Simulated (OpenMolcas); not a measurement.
## Run report: AgCl, single-point calculation

AgCl, SMILES [Cl][Ag], computed with RI-MP2/ANO-RCC-VDZP, RHF, DKH2 (OpenMolcas 26.06).

The geometry comes from this level: PBE0-D4/def2-TZVP.

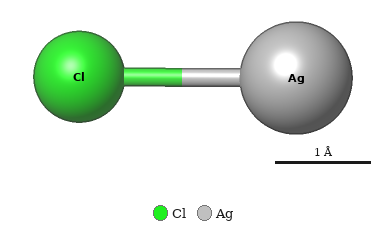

**Figure 1.** The structure (ball-and-stick view, seen on its broad side). Sticks mark near contacts. Bond lengths as drawn: Ag–Cl 2.29 Å.

## Input
```
* AgCl RI-MP2

&GATEWAY
 Coord
 struct.xyz
 Basis
 ANO-RCC-VDZP
 Group
 NoSym
 RICD

&SEWARD

&SCF
 PrOrbitals
 0

&MBPT2
 Frozen
 19
```

## File struct.xyz
```
2

Cl     0.987600    -0.377500     0.491000
Ag    -0.958100     0.317400    -0.487000
```

Hardware: 1 thread of Arm Neoverse V2, 24 GiB of memory available, shared host.

Launched with:
```bash
export MOLCAS_MEM=1860
pymolcas job.input > job.log
```

## Output
```
--- Start Module: gateway ---

                                              &GATEWAY

                       available to each process: 1.9 GB of memory, 1 thread

++    Symmetry information:
      ---------------------

                    Character Table for C1

                             E
                    a        1  x, y, xy, Rz, z, xz, Ry, yz, Rx, I
--

++    Basis set information:
      ----------------------

      Basis set label: CL.ANO-RCC...4S3P1D.

      Electronic valence basis set:
      ------------------
      Associated Effective Charge  17.000000 au
      Associated Actual Charge     17.000000 au
      Nuclear Model: Point charge

      Shell  nPrim  nBasis  Cartesian Spherical Contaminant
         s      17       4        X
         p      12       3        X
         d       5       1                 X

      Basis set label: AG.ANO-RCC...6S5P3D1F.

      Electronic valence basis set:
      ------------------
      Associated Effective Charge  47.000000 au
      Associated Actual Charge     47.000000 au
      Nuclear Model: Point charge

      Shell  nPrim  nBasis  Cartesian Spherical Contaminant
         s      21       6        X
         p      18       5        X
         d      13       3                 X
         f       6       1                 X
--

++    Molecular structure info:
      -------------------------

                    ************************************************
                    **** Cartesian Coordinates / bohr, angstrom ****
                    ************************************************

     Center  Label                x              y              z                     x              y              z
        1      CL1              1.866294      -0.713372       0.927856              0.987600      -0.377500       0.491000
        2      AG2             -1.810547       0.599799      -0.920297             -0.958100       0.317400      -0.487000
--

            Nuclear Potential Energy            184.96937958 au

--- Stop Module: gateway /rc=_RC_ALL_IS_WELL_ ---
--- Module gateway spent 4 seconds ---

--- Start Module: seward ---

                                              &SEWARD

                       available to each process: 1.9 GB of memory, 1 thread

               SEWARD will generate:
                  Multipole Moment integrals up to order  2
                  Kinetic Energy integrals
                  Nuclear Attraction integrals (point charge)
                  One-Electron Hamiltonian integrals
                  Velocity integrals
                  Relativistic Douglas-Kroll-Hess integrals:
                    - Parametrization         : EXP
                    - DKH order of Hamiltonian: 2
                    - DKH order of Properties : 0
                         - multipole moment operators
                         - electric potential operators
                         - contact operators
                  Orbital angular momentum around ( -0.9043   0.2761  -0.4648 )
                  Velocity quadrupole around ( -0.9043   0.2761  -0.4648 )
                  Atomic mean-field integrals
                  RI decomposed two-electron repulsion integrals stored Cholesky style
                   - acCD auxiliary basis
                   - CD Threshold:   1.00E-04

                   Integrals are discarded if absolute value <: 1.00E-14
                   Integral cutoff threshold is set to       <: 1.00E-16

            Nuclear Potential Energy            184.96937958 au

      Basis set specifications :
      Symmetry species         a
      Basis functions           61

--- Stop Module: seward /rc=_RC_ALL_IS_WELL_ ---
--- Module seward spent 2 seconds ---

--- Start Module: scf ---

                                                &SCF

                       available to each process: 1.9 GB of memory, 1 thread

++    Input section:
      --------------

      Header of the integral files:

      Cartesian coordinates in angstrom:
      -----------------------------------------------------
      No.  Label        X            Y            Z
      -----------------------------------------------------
       1   CL1        0.98760000  -0.37750000   0.49100000
       2   AG2       -0.95810000   0.31740000  -0.48700000
      -----------------------------------------------------
      Nuclear repulsion energy =  184.96937958
--

++    Orbital specifications:
      -----------------------

      Symmetry species               1
                                     a
      Frozen orbitals                0
      Occupied orbitals             32
      Secondary orbitals            29
      Deleted orbitals               0
      Total number of orbitals      61
      Number of basis functions     61
--

      Molecular charge                           0.000

++    Optimization specifications:
      ----------------------------

      SCF Algorithm: LK-RI/DF
      LK screening threshold:                     4.50E-02
      Local-Exchange (LK) algorithm.
       - the density matrix is decomposed
      The actual AO density is used
      Number of density matrices in core                 5
      Maximum number of NDDO SCF iterations            400
      Maximum number of HF SCF iterations              400
      Threshold for SCF energy change             1.00E-09
      Threshold for density matrix                1.00E-04
      Threshold for Fock matrix                   1.50E-04
      Threshold for linear dependence             1.00E-09
      Threshold at which DIIS is turned on        1.50E-01
      Maximum depth in the DIIS procedure                5
      Maximum depth in the BFGS Hessian update          30
      Threshold at which QNR/C2DIIS is turned on  7.50E-02
      Threshold for Norm(delta) (QNR/C2DIIS)      1.00E-03
      All orbitals punched on: SCFORB
--

      Input vectors read from INPORB
      Orbital file label: *Guess orbitals

++ Convergence information
                                   SCF        iterations: Energy and convergence statistics

Iter     Tot. SCF        One-elec.       Two-elec.     Energy      Max Dij or  Max Fij      DNorm      TNorm      AccCon     Time
         Energy          Energy          Energy        Change      Delta Norm                                                in Sec.

 The total and one-electron energies are shifted by a value of      5000. a.u.

   1  -772.800178688 -3338.499486108  2380.729927837   0.00E+00    1.83E-01*   5.45E-02*    1.13E+01   5.28E+02   None         0.
   2  -772.853888210 -3334.241401599  2376.418133806  -5.37E-02*   7.67E-02*   2.01E-02*    1.13E+01   5.28E+02   EDIIS        0.
   3  -772.859900045 -3336.404229180  2378.574949552  -6.01E-03*   1.84E-02*   6.46E-03*    1.13E+01   5.28E+02   c2DIIS       0.
   4  -772.860913350 -3335.600321740  2377.770028807  -1.01E-03*   6.65E-03*   1.86E-03*    1.13E+01   5.28E+02   QNRc2DIIS    0.
   5  -772.860990885 -3335.768074188  2377.937703720  -7.75E-05*   4.86E-03*   8.94E-04*    1.13E+01   5.28E+02   QNRc2DIIS    0.
   6  -772.861006339 -3335.642840938  2377.812455017  -1.55E-05*   6.50E-04    3.44E-04*    1.13E+01   5.28E+02   QNRc2DIIS    0.
   7  -772.861007491 -3335.705426851  2377.875039776  -1.15E-06*   2.68E-04    1.22E-04     1.13E+01   5.28E+02   QNRc2DIIS    0.
   8  -772.861007641 -3335.694712215  2377.864324991  -1.50E-07*   1.80E-04    3.64E-05     1.13E+01   5.28E+02   QNRc2DIIS    0.
   9  -772.861007670 -3335.692498117  2377.862110864  -2.91E-08*   5.27E-05    9.16E-06     1.13E+01   5.28E+02   QNRc2DIIS    0.
  10  -772.861007672 -3335.692316966  2377.861929711  -2.11E-09*   2.10E-05    3.23E-06     1.13E+01   5.28E+02   QNRc2DIIS    0.
  11  -772.861007672 -3335.692531239  2377.862143984  -2.96E-10    4.09E-06    1.77E-06     1.13E+01   5.28E+02   QNRc2DIIS    0.

       Convergence after  11 Iterations
--

 *****************************************************************************************************************************
 *                                             SCF/KS-DFT Program, Final results                                             *
 *                                                       Final Results                                                       *
 *****************************************************************************************************************************

::    Total SCF energy                              -5772.8610076723
      One-electron energy                           -8335.6925312392
      Two-electron energy                            2377.8621439838
      Nuclear repulsion energy                        184.9693795831
      Kinetic energy (interpolated)                  6497.6793002273
      Virial theorem                                    0.8884496666
      Total spin, S(S+1)                                0.0000000000
      Total spin, S                                     0.0000000000
      Max non-diagonal density matrix element           0.0000042542
      Max non-diagonal Fock matrix element              0.0000006822

      No orbitals printed

++    Molecular charges:
      ------------------

      Mulliken charges per centre
      ---------------------------

                CL1     AG2
      Total   17.6546 46.3454

      N-E     -0.6546  0.6546

      Total electronic charge=   64.000000

      Total            charge=   -0.000000
--

++    Static properties:
      ------------------

      LoProp Charges per center

                   CL1      AG2
      Nuclear     17.0000  47.0000
      Electronic -17.7342 -46.2658

      Total       -0.7342   0.7342
--

++    Natural Bond Order analysis
      ---------------------------
      Based on LoProp computed density
      -------------------------------------------------------------------------------------
      Atom A       Atom B       Bond Order
      -------------------------------------------------------------------------------------
      NBO located      1.016 non-bonded electrons on atom CL1
      NBO located      1.000 non-bonded electrons on atom CL1
      NBO located      1.000 non-bonded electrons on atom CL1
      NBO located      1.000 non-bonded electrons on atom CL1
      NBO located      1.000 non-bonded electrons on atom CL1
      NBO located      1.000 non-bonded electrons on atom CL1
      NBO located      0.994 non-bonded electrons on atom AG2
      NBO located      0.996 non-bonded electrons on atom AG2
      NBO located      1.003 non-bonded electrons on atom AG2
      NBO located      1.001 non-bonded electrons on atom AG2
      NBO located      0.999 non-bonded electrons on atom AG2
      NBO located      0.999 non-bonded electrons on atom AG2
      NBO located      0.999 non-bonded electrons on atom AG2
      NBO located      1.000 non-bonded electrons on atom AG2
      NBO located      1.000 non-bonded electrons on atom AG2
      NBO located      1.000 non-bonded electrons on atom AG2
      NBO located      1.000 non-bonded electrons on atom AG2
      NBO located      1.000 non-bonded electrons on atom AG2
      NBO located      1.000 non-bonded electrons on atom AG2
      NBO located      1.000 non-bonded electrons on atom AG2
      NBO located      1.000 non-bonded electrons on atom AG2
      NBO located      1.000 non-bonded electrons on atom AG2
      NBO located      1.000 non-bonded electrons on atom AG2
      NBO located      1.000 non-bonded electrons on atom AG2
      NBO located      1.000 non-bonded electrons on atom AG2
      NBO located      1.000 non-bonded electrons on atom AG2
      NBO located      1.000 non-bonded electrons on atom AG2
      NBO located      1.000 non-bonded electrons on atom AG2
      The remaining    4.165 electrons are to be considered as diffuse
--

++    Molecular properties:
      ---------------------

      Charge (e):
                      =   -0.0000
      Dipole Moment (debye):
      Origin of the operator (angstrom)=   -0.4785    0.1461   -0.2459
                   X= -6.1355E+00               Y=  2.1913E+00               Z= -3.0840E+00           Total=  7.2082E+00
      Quadrupole Moment (debye*angstrom):
      Origin of the operator (angstrom)=   -0.4785    0.1461   -0.2459
                  XX= -3.6054E+01              XY=  1.1958E+00              XZ= -1.6830E+00              YY= -3.3133E+01
                  YZ=  6.0108E-01              ZZ= -3.3552E+01
      In traceless form (debye*angstrom)
                  XX= -2.7118E+00              XY=  1.7937E+00              XZ= -2.5245E+00              YY=  1.6700E+00
                  YZ=  9.0162E-01              ZZ=  1.0417E+00
--

--- Stop Module: scf /rc=_RC_ALL_IS_WELL_ ---
--- Module scf spent 1 second ---

--- Start Module: mbpt2 ---

                                               &MBPT2

                       available to each process: 1.9 GB of memory, 1 thread

WARNING!
Default frozen orbitals as non valence orbitals is overwritten by user input.
Default values:  20

      Cartesian coordinates in angstrom:
      -----------------------------------------------------
      No.  Label        X            Y            Z
      -----------------------------------------------------
       1   CL1        0.98760000  -0.37750000   0.49100000
       2   AG2       -0.95810000   0.31740000  -0.48700000
      -----------------------------------------------------
      Nuclear repulsion energy =  184.96937958

      Contents of RUNFILE file:
      -------------------------

      Symmetry species                           1
                                                 a
      Number of basis functions                 61
      Frozen occupied orbitals                  19
      Active occupied orbitals                  13
      Active external orbitals                  29
      Deleted external orbitals                  0

      Reference numbers of frozen occupied orbitals according to the original input sequence
      symmetry species 1                        1  2  3  4  5  6  7  8  9 10 11 12 13 14 15 16 17 18 19

      Energies of the active occupied orbitals

      symmetry species 1                    -4.327230     -2.803111     -2.799910     -2.799910     -0.998528
                                            -0.582012     -0.575461     -0.575461     -0.566545     -0.566545
                                            -0.396333     -0.383631     -0.383631

      Energies of the active external orbitals

      symmetry species 1                    -0.014581      0.151966      0.151966      0.175303      0.290102
                                             0.548183      0.550853      0.550853      0.749278      0.776952
                                             0.776952      0.781243      0.781243      1.136660      1.404867
                                             1.404867      1.576844      1.576844      1.861772      1.945592
                                             1.945592      2.046574      2.046574      2.050197      2.050197
                                             2.093843      2.106729      2.106729      2.349339

      ********************************************************************************************************
      *                                               Results                                                *
      ********************************************************************************************************

       SCF energy                           =    -5772.8610076723 a.u.
       Second-order correlation energy      =       -0.5728149459 a.u.
       ( Opposite-Spin contribution         =       -0.3751820582 )

       Total energy                         =    -5773.4338226182 a.u.

       Reference weight ( Cref**2 )         =        0.86684

::    Total MBPT2 energy                            -5773.4338226182

       Zeroth-order energy (E0)             =    -3394.9988636886 a.u.

       Shanks-type energy S1(E)             =    -5773.4339606397 a.u.

--- Stop Module: mbpt2 /rc=_RC_ALL_IS_WELL_ ---

.##################.
.# Happy landing! #.
.##################.

    Timing: Wall=7.82 User=7.07 System=0.74
```

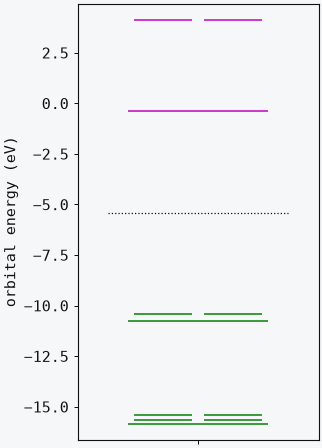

**Figure 2.** Orbital energies near the frontier (SCF reference); the dotted line parts filled from empty levels, and levels within 0.02 eV of each other stand side by side. Highest filled −10.44 eV, lowest empty −0.40 eV, 10.04 eV apart.

## Results in brief

- outcome: converged
- total energy: −5773.433823 hartree
- SCF energy: −5772.861008 hartree
- MP2 energy: −5773.433823 hartree
- correlation energy: −0.572815 hartree
- basis functions: 61
- HOMO of the SCF reference: −10.44 eV
- LUMO of the SCF reference: −0.40 eV
- wall time: 8.1 s
- peak memory: 0.32 GiB
